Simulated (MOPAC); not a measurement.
**C3F8 (perfluoropropane) at PM6**

Aim: the vertical ionisation energy of C3F8 (perfluoropropane) at PM6, from 2 runs. 

Program for the calculation: MOPAC 23.2.5.

3 further runs of the same task are left out: 1 that didn't finish, 2 set aside as unsound or not needed.

### Step 1. The system as given

C3F8: 11 atoms, total charge 0, spin state singlet. As SMILES, `FC(F)(F)C(F)(F)C(F)(F)F`. Geometry: optimised at PM6.

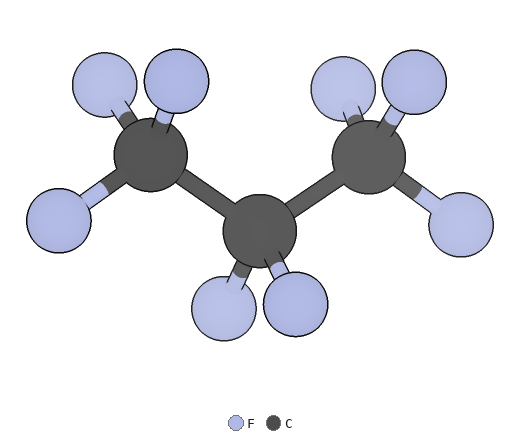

The structure, seen from a chosen angle (fluorine light blue, carbon dark grey).

### Step 2. Vibrational wavenumbers at PM6

c3f8.mop reads:

```
THERMO(298,398,100) FORCE PM6 AUX(PRECISION=6) T=10M THREADS=1
perfluoropropane, PM6

F 0.642914 1 -1.151229 1 -1.590061 1
C -0.390938 1 -0.391141 1 -1.214971 1
F -1.363614 1 -1.254269 1 -0.905073 1
F -0.804135 1 0.208533 1 -2.335744 1
C -0.047776 1 0.606111 1 -0.059822 1
F -1.114998 1 1.395452 1 0.188987 1
F 0.879166 1 1.490923 1 -0.486082 1
C 0.434065 1 -0.058848 1 1.271395 1
F 0.734567 1 0.820926 1 2.231732 1
F 1.533748 1 -0.805630 1 1.129438 1
F -0.472192 1 -0.874394 1 1.819831 1
```

Command:

```sh
$ mopac c3f8.mop
```

c3f8.out:

```text
MOPAC v23.2.5
PM6 CALCULATION RESULTS
[...]
           Empirical Formula: C3 F8  =    11 atoms
      MOLECULAR POINT GROUP   :   C2v
[...]
 DIPOLE           X         Y         Z       TOTAL
 POINT-CHG.     0.168    -0.223    -0.042     0.283
 HYBRID         0.023    -0.030    -0.006     0.038
 SUM            0.191    -0.253    -0.048     0.321
          GRADIENT NORM =   0.13522
[...]
          ZERO POINT ENERGY      25.706 KCAL/MOL
[...]
 FREQUENCY            28.57         C  8 -- F 10          +8.8% (483.6%)      0.0%
[...]
 FREQUENCY            55.69         C  5 -- F  7          +9.2% (256.1%)      0.5%
[...]
 FREQUENCY          1313.96         C  8 -- F  9         +15.4% ( 65.8%)     94.2%
[...]
 FREQUENCY          1318.80         C  8 -- F 10         +13.7% ( 62.0%)     79.9%
[...]
 FREQUENCY          1338.05         C  2 -- F  3         +12.8% ( 59.6%)     79.6%
[...]
 FREQUENCY          1343.01         C  2 -- F  4         +14.3% ( 62.7%)     89.7%
[...]
   TEMP. (K)   PARTITION FUNCTION   H.O.F.    ENTHALPY  HEAT CAPACITY ENTROPY
                                   KCAL/MOL   CAL/MOLE    CAL/K/MOL  CAL/K/MOL
 298.00  VIB.     0.1345D+04                  4567.5708    28.5254    29.6436
         ROT.     0.3843D+06                   888.2803     2.9808    28.5344
         INT.     0.5169D+09                  5455.8511    31.5062    58.1780
         TRA.     0.2492D+28                  1480.4672     4.9680    41.5978
         TOT.                     -412.382    6936.3183    36.4742    99.7758
 298.00  VIB.     0.1345D+04                  4567.5708    28.5254    29.6436
         ROT.     0.3843D+06                   888.2803     2.9808    28.5344
[...]
           FORCE CONSTANT IN CARTESIAN COORDINATES (Millidynes/A)
    ATOM   CHEMICAL       X               Y               Z
   NUMBER   SYMBOL  FORCE CONSTANT  FORCE CONSTANT  FORCE CONSTANT
      1       F        8.063850        0.901691        0.904203
      2       C        8.876532        8.763428        8.377827
      3       F        1.497228        7.470609        0.901907
      4       F        1.479762        1.886764        6.485062
      5       C        8.529973        8.416979        6.887573
      6       F        7.497413        0.962322        0.809437
      7       F        1.523416        6.942100        0.803657
      8       C        8.985937        8.945149        8.086701
      9       F        2.260904        3.184237        4.406448
     10       F        7.925568        0.931250        1.012926
[...]
 * JOB ENDED NORMALLY *
[...]
```

It took 0.1 s on 1 thread of Intel Xeon 6975P-C (Granite Rapids), shared host.

### Step 3. The doublet cation: a single-point energy at PM6

run.mop reads:

```
DISP UHF DOUBLET CHARGE=1 1SCF PM6 AUX(PRECISION=9) THREADS=1
job C3F8

F      0.642914 1    -1.151229 1    -1.590061 1
C     -0.390938 1    -0.391141 1    -1.214971 1
F     -1.363614 1    -1.254269 1    -0.905073 1
F     -0.804135 1     0.208533 1    -2.335744 1
C     -0.047776 1     0.606111 1    -0.059822 1
F     -1.114998 1     1.395452 1     0.188987 1
F      0.879166 1     1.490923 1    -0.486082 1
C      0.434065 1    -0.058848 1     1.271395 1
F      0.734567 1     0.820926 1     2.231732 1
F      1.533748 1    -0.805630 1     1.129438 1
F     -0.472192 1    -0.874394 1     1.819831 1
```

Command:

```sh
$ mopac run.mop
```

run.out:

```text
MOPAC v23.2.5
PM6 CALCULATION RESULTS
[...]
           Empirical Formula: C3 F8  =    11 atoms
      MOLECULAR POINT GROUP   :   C2v
[...]
     SCF FIELD WAS ACHIEVED
[...]
                              SUM =        -98.13546 KCAL/MOL = FINAL HEAT OF FORMATION
          TOTAL ENERGY            =      -4123.90563 EV
          ELECTRONIC ENERGY       =     -14813.05006 EV
          CORE-CORE REPULSION     =      10689.14444 EV
          COSMO AREA              =        146.42 SQUARE ANGSTROMS
          COSMO VOLUME            =        145.95 CUBIC ANGSTROMS
          IONIZATION POTENTIAL    =         19.714856 EV
          ALPHA SOMO LUMO (EV)    =        -19.715 -6.615
          BETA  SOMO LUMO (EV)    =        -20.404-13.127
          NO. OF ALPHA ELECTRONS  =         34
          NO. OF BETA  ELECTRONS  =         33
          MOLECULAR WEIGHT        =        188.0202         POINT GROUP:  C2v
[...]
                             CARTESIAN COORDINATES
   1    F        0.642914000    -1.151229000    -1.590061000
   2    C       -0.390938000    -0.391141000    -1.214971000
   3    F       -1.363614000    -1.254269000    -0.905073000
   4    F       -0.804135000     0.208533000    -2.335744000
   5    C       -0.047776000     0.606111000    -0.059822000
   6    F       -1.114998000     1.395452000     0.188987000
   7    F        0.879166000     1.490923000    -0.486082000
   8    C        0.434065000    -0.058848000     1.271395000
   9    F        0.734567000     0.820926000     2.231732000
  10    F        1.533748000    -0.805630000     1.129438000
  11    F       -0.472192000    -0.874394000     1.819831000
           Empirical Formula: C3 F8  =    11 atoms
[...]
              NET ATOMIC CHARGES AND DIPOLE CONTRIBUTIONS
  ATOM NO.   TYPE          CHARGE      No. of ELECS.   s-Pop       p-Pop
    1          F          -0.008302        7.0083     1.97427     5.03403
    2          C           0.364633        3.6354     1.20072     2.43465
    3          F          -0.008526        7.0085     1.97426     5.03426
    4          F           0.030242        6.9698     1.97478     4.99497
    5          C           0.179979        3.8200     1.25042     2.56960
    6          F           0.032025        6.9680     1.97580     4.99217
    7          F           0.032050        6.9679     1.97580     4.99215
    8          C           0.364622        3.6354     1.20068     2.43470
    9          F           0.030231        6.9698     1.97479     4.99498
   10          F          -0.008791        7.0088     1.97426     5.03453
   11          F          -0.008165        7.0082     1.97427     5.03389
 DIPOLE           X         Y         Z       TOTAL
 POINT-CHG.    -0.044     0.530    -0.057     0.534
 HYBRID        -0.032     0.384    -0.041     0.388
 SUM           -0.076     0.914    -0.098     0.922
[...]
                    (S**2)  =    0.756528
[...]
 * JOB ENDED NORMALLY *
[...]
```

Wall time 0.04 s (1 thread of Intel Xeon 6975P-C (Granite Rapids), shared host).

### Step 4. Summary of results

Level: PM6.

```
                                          quantity            value
                     run 2, PM6: heat of formation  -412.4 kcal/mol
            run 2, PM6: lowest harmonic wavenumber          29 cm⁻¹
           run 2, PM6: highest harmonic wavenumber        1343 cm⁻¹
                     run 2, PM6: zero-point energy     107.6 kJ/mol
                      doublet cation: total energy    -151.55074 Eh
        doublet cation: HOMO energy (over α and β)        -19.71 eV
                 doublet cation: heat of formation   -98.1 kcal/mol
                              doublet cation: ⟨S²⟩            0.757
vertical ionisation energy (to the doublet cation)        13.627 eV
```

**Reading.** Removing an electron at fixed nuclei costs 13.63 eV (1315 kJ/mol). All 27 modes (run 2, PM6) are real, though the softest (29 cm⁻¹) is within numerical noise.
